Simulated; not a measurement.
## NbIn2 in the AlB2 type: Migdal–Eliashberg transition temperature

Wanted: λ, ω_log and Tc of NbIn2 in the AlB2 type. The cell shown first is a relaxed one, from steps not shown here.

Calculated with an electronic-structure code; DFT PBEsol, scalar-relativistic, plane waves, PAW; PAW set soft_1.

The structure was built from a prototype and need not be the compound's stable phase.

### Step 1. The cell after earlier relaxation steps

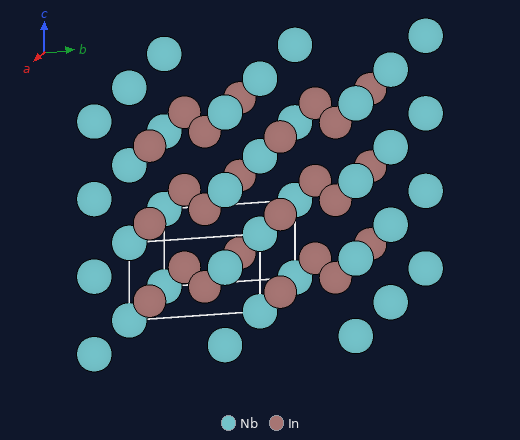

The starting structure, seen slightly off an axis (niobium teal, indium brown). 2×2×3 cells are drawn. Some periodic images of atoms are drawn too.

### Step 2. Electron–phonon run: q 3×3×2, k 6×6×8, scattering 8×8×12

The run that gives the couplings also evaluates McMillan's and Allen and Dynes's formulas and, where asked, the Eliashberg equations, over a range of μ*.

File input.yaml:

```yaml
crystal:
  lattice:
    - [4.8884644561, 0.0, 0.0]
    - [-2.444232228, 4.2335344045, 0.0]
    - [0.0, 0.0, 2.8992335142]
  atoms:
    - { symbol: Nb, position: [0.0, 0.0, 0.0] }
    - { symbol: In, position: [0.3333333333, 0.6666666667, 0.5] }
    - { symbol: In, position: [0.6666666667, 0.3333333333, 0.5] }
kpoints:
  mp_grid: { grid: [6, 6, 8] }
hamiltonian:
  xc: pbesol
  pseudopotentials: { kind: paw, paw: { folder: soft_1 }, xc_functional: pbe }
scf:
  occupations: { method: methfessel_paxton, width: 0.2 }
output:
  eigenvalues: true
phonons:
  method: dfpt
  qmesh: [3, 3, 2]
  temperatures: { t_max: 1000, t_step: 50 }
  qpath:
    path:
      - [[0.0, 0.0, 0.0], [0.5, 0.0, 0.0], [0.33333333, 0.33333333, 0.0], [0.0, 0.0, 0.0], [0.0, 0.0, 0.5], [0.5, 0.0, 0.5], [0.33333333, 0.33333333, 0.5], [0.0, 0.0, 0.5]]
      - [[0.5, 0.0, 0.5], [0.5, 0.0, 0.0]]
      - [[0.33333333, 0.33333333, 0.5], [0.33333333, 0.33333333, 0.0]]
    npoints: 10
  electrical_resistivity:
    mesh: [8, 8, 12]
    temperatures: [20.0, 50.0, 77.0, 100.0, 150.0, 200.0, 300.0, 400.0, 600.0, 800.0]
  superconductivity: { mesh: [8, 8, 12] }
```

On the command line:

```bash
$ dft run input.yaml --threads 4 --pin off --max-ram 12288MiB --backend cpu --events-out ev --progress --plain --runs-dir out
```

Numbers of over 12 decimals in the logs are rounded to 6 here.

Log:

```text
Engine: dft, aarch64-unknown-linux-gnu
Pseudopotentials: kind: paw
Pseudopotential: Nb, paw, valence charge 13, recommended cutoff 420 eV (normal), soft_1/Nb.paw
Pseudopotential: In, paw, valence charge 13, recommended cutoff 420 eV (normal), soft_1/In.paw
Functional definition: PBEsol
  exchange = pbesol_x
  correlation = pbesol_c
Crystal: 3 atoms, lattice volume = 60.001 Å³
Basis set: ecut = 420 eV, 1143 PW (Γ), exchange–correlation on 72×72×40 points (8 copies of the dense FFT grid, shifted against one another)
Bands: 24, of which v1, the nominal top of the filled ones, is band 20 counted from 1 (19 counted from 0)
Symmetry: 24 space group operations
k-points: 35 of 288
Non-local potential: Nb, projectors of the file, l = 0: 3, l = 1: 2, l = 2: 2, l = 3: 1
Non-local potential: In, projectors of the file, l = 0: 2, l = 1: 2, l = 2: 2, l = 3: 1
PAW form: soft (Blöchl's): semilocal exchange-correlation on the pseudo side does not see the compensation charge
PAW frozen core: Nb, regenerated for the run's functional, and the local potential with it (the file was generated under x = pbe(κ = 0.804, μ = 0.219515), c = pbe(β = 0.066725))
PAW frozen core: In, regenerated for the run's functional, and the local potential with it (the file was generated under x = pbe(κ = 0.804, μ = 0.219515), c = pbe(β = 0.066725))
PAW one-centre angular grid: Nb, 590 points (default); XC on 64 Gauss nodes
PAW one-centre angular grid: In, 590 points (default); XC on 64 Gauss nodes
Initial density: superposition of atomic densities (chi_scale 0.1, normalization cell, long waves kept (reshape's long-wave potential 0.00 eV rms))
Initial wavefunctions: pseudopotential atomic-orbital guess
Functional: x = pbesol(κ = 0.804, μ = 0.123457), c = pbesol(β = 0.046)
SCF iter   1: F=—  HF=-15546.472947 eV  |F-HF|=—  |Δ(HF+E_count)|=         —  Δρ=4.84e-2  dr2=1.70e0  ethr=3.10e-3  ⟨swp⟩=5.4  Hψ=3758  notcnv=0
preconditioner: auto → none  [insulator: Δε(μ)=0.160 eV  Ē_g=12.404 eV  σ=0.200 eV  W_gap=0.61  n_scr=8 (ndim 8)  ℏωp=26.7 eV  f_vac=0.000  D(μ)=1.54/eV (n_scr^D=6)  ε∞_Penn≈5.6]
SCF iter   2: F=—  HF=-15545.869489 eV  |F-HF|=—  |Δ(HF+E_count)|=   6.03e-1  S|Δr|=    0.00e0  Δρ=2.17e-2  dr2=2.45e-1  ethr=3.10e-3  ⟨swp⟩=2.0  Hψ=1850  notcnv=0
SCF iter   3: F=—  HF=-15545.837768 eV  |F-HF|=—  |Δ(HF+E_count)|=   3.17e-2  S|Δr|=    0.00e0  Δρ=6.53e-3  dr2=1.37e-2  ethr=6.28e-4  ⟨swp⟩=2.0  Hψ=1024  notcnv=0
SCF iter   4: F=—  HF=-15545.836546 eV  |F-HF|=—  |Δ(HF+E_count)|=   1.22e-3  S|Δr|=    0.00e0  Δρ=1.16e-3  dr2=5.01e-4  ethr=3.52e-5  ⟨swp⟩=2.6  Hψ=1494  notcnv=0
SCF iter   5: F=—  HF=-15545.836572 eV  |F-HF|=—  |Δ(HF+E_count)|=   2.60e-5  S|Δr|=    0.00e0  Δρ=1.36e-4  dr2=3.59e-6  ethr=1.28e-6  ⟨swp⟩=1.7  Hψ=878  notcnv=0
SCF iter   6: F=—  HF=-15545.836573 eV  |F-HF|=—  |Δ(HF+E_count)|=   1.29e-6  S|Δr|=    0.00e0  Δρ=2.22e-5  dr2=8.99e-8  ethr=9.20e-9  ⟨swp⟩=2.0  Hψ=1513  notcnv=0
SCF iter   7: F=—  HF=-15545.836573 eV  |F-HF|=—  |Δ(HF+E_count)|=   1.98e-8  S|Δr|=    0.00e0  Δρ=3.06e-6  dr2=4.08e-9  ethr=2.30e-10  ⟨swp⟩=2.0  Hψ=1402  notcnv=0
SCF iter   8: F=—  HF=-15545.836573 eV  |F-HF|=—  |Δ(HF+E_count)|=  8.00e-10  S|Δr|=    0.00e0  Δρ=8.95e-7  dr2=3.58e-10  ethr=1.05e-11  ⟨swp⟩=2.0  Hψ=1456  notcnv=0
SCF iter   9: F=-15545.836573 eV  HF=-15545.836573 eV  |F-HF|=0.00e0  |Δ(HF+E_count)|=  2.18e-11  S|Δr|=    0.00e0  Δρ=1.42e-7  dr2=8.08e-12  ethr=1.00e-12  ⟨swp⟩=4.0  Hψ=4013  notcnv=0
SCF 1 converged in 9 iterations: F = -15545.836573 eV  dr2 = 8.08e-12
  greatest PAW one-centre occupation: 0.997 electrons in one spin orbital (limit 2), on the Nb atom at site 0 (counted from 0), in its partial waves of l = 0
phonons: the bands overlap, so this run is a metal and interpolates without the dipole-dipole term. If the crystal is really an insulator or semiconductor, its LO-TO splitting is missing
NSCF: frozen V_eff on 35 k-points
NSCF: frozen V_eff on 65 k-points
DFPT response loops at q = (0, 0, 0) (fractional): preconditioner auto → Kerker (q_TF=auto, 2.539 Å⁻¹) (partly filled bands, converged f_vac=0.000); β = 1.00, the filter's whole step (`scf.mixing.beta` (0.50) is not read by the response loops under this deck's `scf.mixing.preconditioner`; to damp them name `kerker` or `kerker_dos`, under which they read `scf.mixing.beta`, and type it under 1.00, their step now; both keys bind the ground state too); Broyden in place of MSR1
NSCF: frozen V_eff on 130 k-points
DFPT response loops at q = (0, 0, -0.5) (fractional): mixed as the last ones told, above
NSCF: frozen V_eff on 210 k-points
DFPT response loops at q = (0, 0.333333, 0) (fractional): mixed as the last ones told, above
NSCF: frozen V_eff on 210 k-points
DFPT response loops at q = (0, 0.333333, -0.5) (fractional): mixed as the last ones told, above
NSCF: frozen V_eff on 210 k-points
DFPT response loops at q = (0.333333, 0.333333, 0) (fractional): mixed as the last ones told, above
NSCF: frozen V_eff on 210 k-points
DFPT response loops at q = (0.333333, 0.333333, -0.5) (fractional): mixed as the last ones told, above
SCF iter   1: F=—  HF=-15546.472947 eV  |F-HF|=—  |Δ(HF+E_count)|=         —  Δρ=4.84e-2  dr2=1.70e0  ethr=3.10e-3  ⟨swp⟩=5.4  Hψ=3758  notcnv=0
SCF iter   2: F=—  HF=-15545.869489 eV  |F-HF|=—  |Δ(HF+E_count)|=   6.03e-1  S|Δr|=    0.00e0  Δρ=2.17e-2  dr2=2.45e-1  ethr=3.10e-3  ⟨swp⟩=2.0  Hψ=1850  notcnv=0
SCF iter   3: F=—  HF=-15545.837768 eV  |F-HF|=—  |Δ(HF+E_count)|=   3.17e-2  S|Δr|=    0.00e0  Δρ=6.53e-3  dr2=1.37e-2  ethr=6.28e-4  ⟨swp⟩=2.0  Hψ=1024  notcnv=0
SCF iter   4: F=—  HF=-15545.836546 eV  |F-HF|=—  |Δ(HF+E_count)|=   1.22e-3  S|Δr|=    0.00e0  Δρ=1.16e-3  dr2=5.01e-4  ethr=3.52e-5  ⟨swp⟩=2.6  Hψ=1494  notcnv=0
SCF iter   5: F=—  HF=-15545.836572 eV  |F-HF|=—  |Δ(HF+E_count)|=   2.60e-5  S|Δr|=    0.00e0  Δρ=1.36e-4  dr2=3.59e-6  ethr=1.28e-6  ⟨swp⟩=1.7  Hψ=878  notcnv=0
SCF iter   6: F=—  HF=-15545.836573 eV  |F-HF|=—  |Δ(HF+E_count)|=   1.29e-6  S|Δr|=    0.00e0  Δρ=2.22e-5  dr2=8.99e-8  ethr=9.20e-9  ⟨swp⟩=2.0  Hψ=1513  notcnv=0
SCF iter   7: F=—  HF=-15545.836573 eV  |F-HF|=—  |Δ(HF+E_count)|=   1.98e-8  S|Δr|=    0.00e0  Δρ=3.06e-6  dr2=4.08e-9  ethr=2.30e-10  ⟨swp⟩=2.0  Hψ=1402  notcnv=0
SCF iter   8: F=—  HF=-15545.836573 eV  |F-HF|=—  |Δ(HF+E_count)|=  8.00e-10  S|Δr|=    0.00e0  Δρ=8.95e-7  dr2=3.58e-10  ethr=1.05e-11  ⟨swp⟩=2.0  Hψ=1456  notcnv=0
SCF iter   9: F=-15545.836573 eV  HF=-15545.836573 eV  |F-HF|=1.82e-12  |Δ(HF+E_count)|=  2.18e-11  S|Δr|=    0.00e0  Δρ=1.42e-7  dr2=8.10e-12  ethr=1.00e-12  ⟨swp⟩=1.1  Hψ=2535  notcnv=0
SCF 2 converged in 9 iterations: F = -15545.836573 eV  dr2 = 8.10e-12
[...]
300.00      5.2207e1              no      6.4536e1      6.4536e1      2.7551e1        6.5034e1          5.4851e1
    400.00      6.9917e1              no      8.6386e1      8.6386e1      3.6980e1        8.7268e1          7.3450e1
    600.00      1.0479e2              no      1.2932e2      1.2932e2      5.5731e1        1.3223e2          1.1001e2
    800.00      1.3899e2              no      1.7125e2      1.7125e2      7.4486e1        1.7792e2          1.4582e2
  mean free path at 20 K (of a tensor a third of its trace): 805 nm by what each carries, 485 by the Fermi surface alone
  Hall coefficient in a weak field at 20 K (a third of the trace): 8.693e-11 m³/C (how far it moves between the two finest meshes is not known); by each state's relaxation time: 1.989e-10 m³/C; by a constant relaxation time: -8.537e-10 m³/C
  mean free path at 50 K (of a tensor a third of its trace): 45.9 nm by what each carries, 36.5 by the Fermi surface alone
  Hall coefficient in a weak field at 50 K (a third of the trace): -1.212e-10 m³/C (how far it moves between the two finest meshes is not known); by each state's relaxation time: -1.411e-10 m³/C; by a constant relaxation time: -8.100e-10 m³/C
  mean free path at 77 K (of a tensor a third of its trace): 19.4 nm by what each carries, 16.5 by the Fermi surface alone
  Hall coefficient in a weak field at 77 K (a third of the trace): -1.311e-10 m³/C (how far it moves between the two finest meshes is not known); by each state's relaxation time: -1.570e-10 m³/C; by a constant relaxation time: -7.911e-10 m³/C
  mean free path at 100 K (of a tensor a third of its trace): 13.0 nm by what each carries, 11.3 by the Fermi surface alone
  Hall coefficient in a weak field at 100 K (a third of the trace): -1.325e-10 m³/C (how far it moves between the two finest meshes is not known); by each state's relaxation time: -1.585e-10 m³/C; by a constant relaxation time: -7.753e-10 m³/C
  mean free path at 150 K (of a tensor a third of its trace): 7.73 nm by what each carries, 6.83 by the Fermi surface alone
  Hall coefficient in a weak field at 150 K (a third of the trace): -1.261e-10 m³/C (how far it moves between the two finest meshes is not known); by each state's relaxation time: -1.504e-10 m³/C; by a constant relaxation time: -7.364e-10 m³/C
  mean free path at 200 K (of a tensor a third of its trace): 5.59 nm by what each carries, 4.96 by the Fermi surface alone
  Hall coefficient in a weak field at 200 K (a third of the trace): -1.166e-10 m³/C (how far it moves between the two finest meshes is not known); by each state's relaxation time: -1.389e-10 m³/C; by a constant relaxation time: -6.964e-10 m³/C
  mean free path at 300 K (of a tensor a third of its trace): 3.66 nm by what each carries, 3.24 by the Fermi surface alone
  Hall coefficient in a weak field at 300 K (a third of the trace): -1.028e-10 m³/C (how far it moves between the two finest meshes is not known); by each state's relaxation time: -1.214e-10 m³/C; by a constant relaxation time: -6.283e-10 m³/C
  mean free path at 400 K (of a tensor a third of its trace): 2.75 nm by what each carries, 2.42 by the Fermi surface alone
  Hall coefficient in a weak field at 400 K (a third of the trace): -9.665e-11 m³/C (how far it moves between the two finest meshes is not known); by each state's relaxation time: -1.126e-10 m³/C; by a constant relaxation time: -5.772e-10 m³/C
  mean free path at 600 K (of a tensor a third of its trace): 1.87 nm by what each carries, 1.61 by the Fermi surface alone
  Hall coefficient in a weak field at 600 K (a third of the trace): -9.654e-11 m³/C (how far it moves between the two finest meshes is not known); by each state's relaxation time: -1.081e-10 m³/C; by a constant relaxation time: -5.091e-10 m³/C
  mean free path at 800 K (of a tensor a third of its trace): 1.43 nm by what each carries, 1.21 by the Fermi surface alone
  Hall coefficient in a weak field at 800 K (a third of the trace): -1.023e-10 m³/C (how far it moves between the two finest meshes is not known); by each state's relaxation time: -1.101e-10 m³/C; by a constant relaxation time: -4.686e-10 m³/C
  the resistivity times a path that all electrons share, by the Fermi surface of the deck's mesh alone (a third of the trace): 1.611e-15 Ω·m²
  not converged in the mesh (λ; λ_tr; the resistivity at 20 K by 58.54 %; the resistivity at 50 K by 8.38 %; the resistivity at 77 K by 3.78 %; the resistivity at 100 K by 3.37 %; the resistivity at 150 K by 3.84 %; the resistivity at 200 K by 5.25 %; the resistivity at 300 K by 6.95 %; the resistivity at 400 K by 7.59 %; the resistivity at 600 K by 7.94 %; the resistivity at 800 K by 8.32 %): between neighbouring me [...]
  vibrations of 18 cells: unjudged by the run; compare a larger repeat
  the changes of the potential over all sites missed a rigid shift's by 0.00 % (the site terms' by 0.01 %)
  between the force constants' wavevectors the phonons are obtained by Fourier interpolation alone: along a vector of fewer than three repeats the shortest translation of the supercell is 5.798 Å, and under 7.500 Å the phonon self-energy is left out by default: enlarge phonons.supercell (under dfpt, phonons.qmesh)
--- Superconductivity: potentials and phonons of a 3×3×2 supercell ---
           mesh         λ    ħω_log (meV)  μ* declared at (meV)
         8×8×12    0.6831          10.016               12.210
          4×4×6    0.6327          10.204               12.395
  λ by the species' shares of the modes' patterns: Nb 0.3551, In 0.3280
  with the Fermi level up to 24.2 meV (the hardest mode) off, states and modes as they are: density of states 0.8187 to 0.8618 /eV of one spin and cell, λ 0.6636 to 0.6956
  transition temperature on the deck's mesh (K), isotropic and anisotropic, restricted to the Fermi surface (FSR) and over the full bandwidth (FBW), and the last with the density of states resolved in a narrower window:
        μ*   McMillan   Allen–Dynes      iso. FSR      iso. FBW    aniso. FSR    aniso. FBW  narrow window
      0.08      4.473         4.656         4.363         4.362         5.034         5.033          5.032
      0.10      3.805         3.945         3.605         3.604         4.282         4.281          4.280
      0.12      3.178         3.286         2.923         2.923         3.598         3.598          3.597
      0.13      2.883         2.976         2.612         2.611         3.283         3.282          3.282
      0.14      2.599         2.680         2.320         2.319         2.984         2.984          2.984
      0.16      2.073         2.132         1.797         1.796         2.440         2.439          2.439
      0.20      1.197         1.226         0.984         0.981         1.554         1.551          1.553
  isotope coefficients −∂ln Tc/∂ln M under μ* = 0.13, the force constants as they are, of the isotropic transitions restricted to the Fermi surface and over the full bandwidth: Nb 0.255 and 0.255, In 0.147 and 0.147
  gaps at the Fermi level over the full bandwidth under μ* = 0.1, 1.070 K: 0.374 to 1.085 meV
  gaps at the Fermi level over the full bandwidth under μ* = 0.13, 0.820 K: 0.256 to 0.845 meV
  gaps at the Fermi level over the full bandwidth under μ* = 0.16, 0.610 K: 0.166 to 0.639 meV
  not converged in the mesh (λ, the transition temperature): between neighbouring meshes, the two finest first, λ moves by 7.38 % and the anisotropic transition temperature over the full bandwidth at μ* = 0.13 by 15.61 %; converged means that the two finest part by at most 2.00 % and 5.00 %
  vibrations of 18 cells: unjudged by the run; compare a larger repeat
  the changes of the potential over all sites missed a rigid shift's by 0.00 % (the site terms' by 0.01 %)
  between the force constants' wavevectors the phonons are obtained by Fourier interpolation alone: along a vector of fewer than three repeats the shortest translation of the supercell is 5.798 Å, and under 7.500 Å the phonon self-energy is left out by default: enlarge phonons.supercell (under dfpt, phonons.qmesh)
[key lines of the parts left out:]
SCF converged after 9 iterations
Free energy (F): -15545.836573 eV
Fermi energy:    14.895846 eV
```

The job ended after 2 min (4 threads of Arm Neoverse V2, shared host; peak memory 0.78 GiB).

Reading the cycles: dr2 is the Hartree energy of the density residual (eV), the measure of convergence; HF is the Harris–Foulkes estimate of the energy, which meets the free energy F at convergence.

This step gave:

```
volume per atom                                                                : 20.00 Å³/atom
metallic on mesh                                                               : yes
gap on the k-mesh                                                              : 0 eV
zero point energy                                                              : 0.06490 eV/cell
share of imaginary modes in the plain interpolation between solved wavevectors : 0
highest frequency, solved or plainly interpolated                              : 195.6 cm⁻¹
Debye temperature (second moment)                                              : 232 K
resistivity at 300 K                                                           : 52.21 μΩ cm, mean of the axes
coupling constant λ                                                            : 0.6831
density of states at the Fermi level                                           : 0.8448 states/eV a spin and cell
log mean phonon energy ħω_log                                                  : 10.02 meV
transport coupling constant λ_tr                                               : 0.9916, 0.9916, 0.5977 (xx, yy, zz)
Drude plasma energy                                                            : 3.758, 3.758, 4.844 eV (xx, yy, zz)
resistivity times mean free path                                               : 18.82, 18.82, 10.71 × 10⁻¹⁶ Ω m² (xx, yy, zz)
second-moment phonon energy ħω₂                                                : 12.21 meV
```

Transition temperatures:

```csv
μ*,McMillan Tc (K),Allen–Dynes Tc (K),isotropic Fermi-surface Tc (K),isotropic full bandwidth Tc (K),anisotropic Fermi-surface Tc (K),anisotropic full bandwidth Tc (K),anisotropic narrow window Tc (K)
0.08,4.47,4.66,4.36,4.36,5.03,5.03,5.03
0.1,3.8,3.95,3.6,3.6,4.28,4.28,4.28
0.12,3.18,3.29,2.92,2.92,3.6,3.6,3.6
0.13,2.88,2.98,2.61,2.61,3.28,3.28,3.28
0.14,2.6,2.68,2.32,2.32,2.98,2.98,2.98
0.16,2.07,2.13,1.8,1.8,2.44,2.44,2.44
0.2,1.2,1.23,0.984,0.981,1.55,1.55,1.55
```

(Part 1 of 2 ends here.)

[Logs are printed without paths, hosts, clocks, repeated set-up lines and the standing remarks that a program may print on its own settings, such as how far it seeks lower states.]

[Hosts, paths, dates, database ids (printed as entryN), source tags and the programs' standing remarks are cut or masked in the printed files.]
